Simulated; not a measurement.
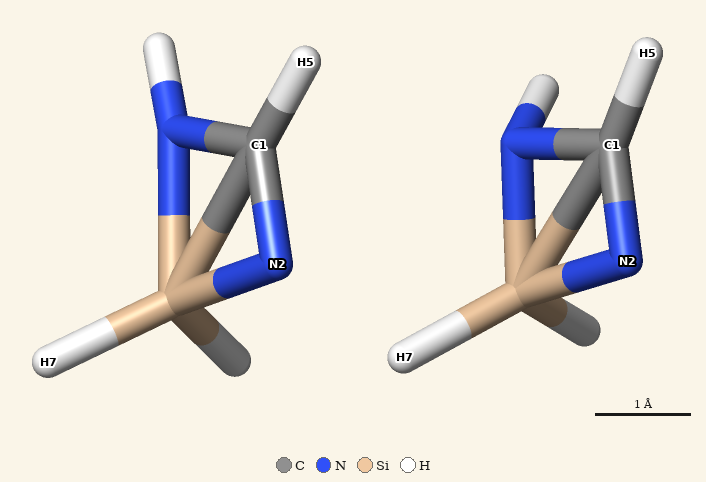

Two geometries of CH4N2Si (coarse preliminary run), drawn at one scale. One is the start of a relaxation, the other its converged end. The picture is a stick view, seen from a free direction.

Method: RKS PBE-D4/def2-SVP. (force threshold 0.03 eV/Å; at most 200 steps)

Q: Which of the two is the end point?

A: The left one is the relaxed one. The start comes from a force field. An H atom moves most after the best rigid fit: 0.56 Å. Largest moves by element: H 0.56 Å, N 0.25 Å, Si 0.12 Å, C 0.07 Å. Near-neighbour distances that change, for instance: N–Si 1.590 → 1.802 Å, C–N 1.234 → 1.313 Å, N–Si 1.724 → 1.794 Å, H–Si 1.467 → 1.501 Å. Bond angles that change, for instance: Si–N–H 114.3° → 147.3°, N–C–H 141.1° → 125.1°, C–N–H 111.2° → 126.4°. The energy falls by 203.8 kJ/mol in 8 accepted moves (12 points after the start). The largest force component goes from 9.8 to 0.012 eV/Å. The line search rejected the trial steps at points 3, 6, 9, 10 of the run, counted from 0.

Time and hardware: the run behind this (8 atoms in its input) took 14 s on 2 threads of Arm Neoverse V2. The command was `dft run in.yaml --threads 2 --pin off --events-out ev --progress --plain --max-ram 4352MiB`. The host was shared, so the time is rough. The program was a development build.
